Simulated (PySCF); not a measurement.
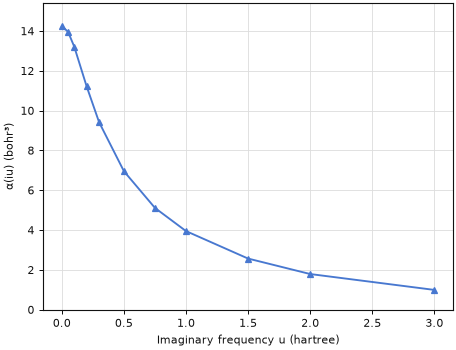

Dipole polarisability at imaginary frequency of Ta²⁺ ([Xe] 4f¹⁴ 5d³). Coupled response at the wB97X-V level; PySCF, aug-cc-pwCVDZ-PP with a 60-electron core potential, unrestricted single determinants, no spin-orbit coupling.

**Describe the response.**

The static dipole polarisability is 14.2 bohr³; α(iu) falls to half of it near u = 0.48 hartree. The Casimir–Polder integral gives C₆ = 78.7 hartree bohr⁶ for two such species.
